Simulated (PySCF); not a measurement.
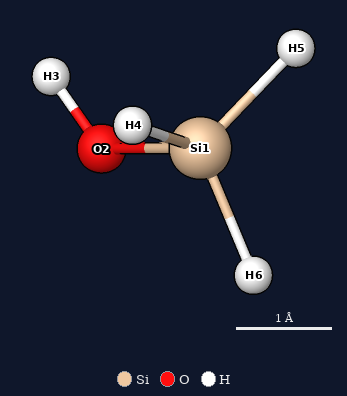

Figure 1. The structure (ball-and-stick view, seen at a tilt; atoms are numbered from 1 in the order of the input). Bond lengths as drawn: H–O 0.95 Å, H–Si 1.45 to 1.46 Å and O–Si 1.63 Å.

# Run report: SiH$_{4}$O (charge +1), single-point calculation

- system: SiH$_{4}$O (Si(OH)H3), charge +1, multiplicity 2
- method: RPA (PBE)/STO-6G, UKS (PySCF 2.14.0)

The geometry is that of the parent species in another charge or spin state. The geometry comes from this level: GFN2-xTB.

**The input (run.py)**
```python
from pyscf import gto, dft
from pyscf.gw.urpa import URPA

mol = gto.M(
    atom='mol.xyz',
    max_memory=1860,
    charge=1,
    verbose=3,
    spin=1,
    basis='sto-6g',
)

ks = dft.UKS(mol)
ks.xc = 'pbe'
ks.grids.level = 5
ks.conv_tol = 1e-10
ks.kernel()
if not ks.converged:
    ks = ks.newton().run(ks.mo_coeff, ks.mo_occ)

rpa = URPA(ks, frozen=6)
rpa.kernel()
e_exx = ks.to_hf().energy_tot(ks.make_rdm1())
e_final = e_exx + rpa.e_corr
print('E = %.10f Eh' % e_final)
```

**File mol.xyz**
```
6
H4OSi
Si    -0.059940    -0.114970    -0.407910
O     -0.059540    -0.091910     1.217130
H      0.327320     0.620940     1.717260
H      1.313150    -0.112770    -0.916850
H     -0.760380     1.058380    -0.933190
H     -0.760600    -1.359670    -0.676430
```

Launch command:
```bash
OMP_NUM_THREADS=1 python run.py
```

**Output**
```
WARN: HOMO -0.316599671945139 >= LUMO -0.316599671945141

converged SCF energy = -365.175468548112  <S^2> = 0.7527814  2S+1 = 2.0027795

WARN: Even tempered Gaussians are generated as DF auxbasis for  O H Si

E(URPA) = -364.677167926869  E_corr = -0.199864461393554  E_hf = -364.477303465475
E = -364.6765062169 Eh
```

**Results in brief**

```csv
quantity,value
outcome,converged
total energy,−364.676506 hartree
SCF energy,−365.175469 hartree
correlation energy,−0.199864 hartree
basis functions,18
⟨S²⟩,0.753
hardware,"1 thread of Arm Neoverse V1, 24 GiB of memory available, shared host"
wall time,6 s
peak memory,0.2 GiB
```

**Notes**

The record of the run, not the program, notes: dipole of an ion depends on the origin.
